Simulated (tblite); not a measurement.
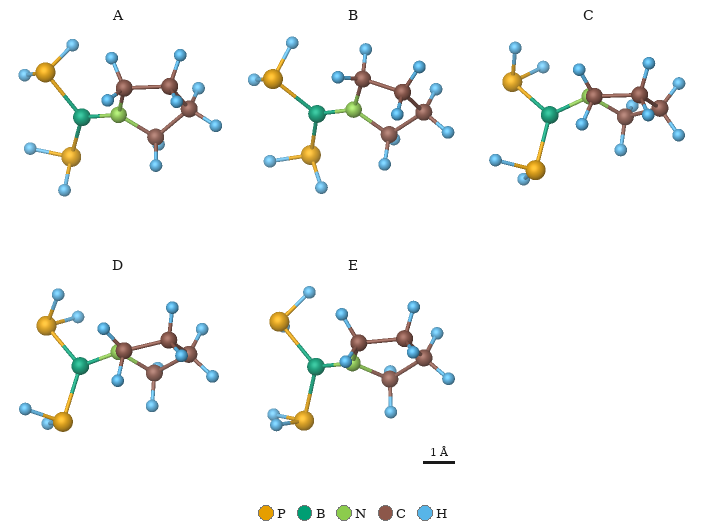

5 geometries from one relaxation of C$_{4}$H$_{12}$BNP$_{2}$, in shuffled order. Style: ball-and-stick. Shown at a tilt.

Theory: tblite 0.8.0, GFN2-xTB geometry optimisation, gas phase. 

### Order the frames from highest to lowest energy.

C, D, E, A, B. They are steps 0, 71, 85, 105, 205, at +171.9 kJ/mol, +133.6 kJ/mol, +75.7 kJ/mol, +18.4 kJ/mol relative to the last. The energy falls by 171.9 kJ/mol in 205 geometry steps. The largest move after the best rigid fit is that of an H atom, 2.65 Å. By element the largest moves are H 2.65 Å, P 1.87 Å, C 0.73 Å, N 0.45 Å, B 0.10 Å. Among the contacts that change: B–N 1.535 → 1.377 Å, H–P 1.464 → 1.385 Å, H–P 1.442 → 1.384 Å, C–H 1.118 → 1.088 Å. Among the angles between lasting bonds that change: B–N–C 113.3° → 125.2°, C–C–H 108.3° → 113.2°, B–P–H 93.3° → 97.2°. Among other motions, torsion angles change about B–P by about 105°, B–P by about 75°, C–C by about 55°. Cost: 7 s on 1 thread of Intel(R) Xeon(R) Processor @ 2.50GHz, on a shared host.
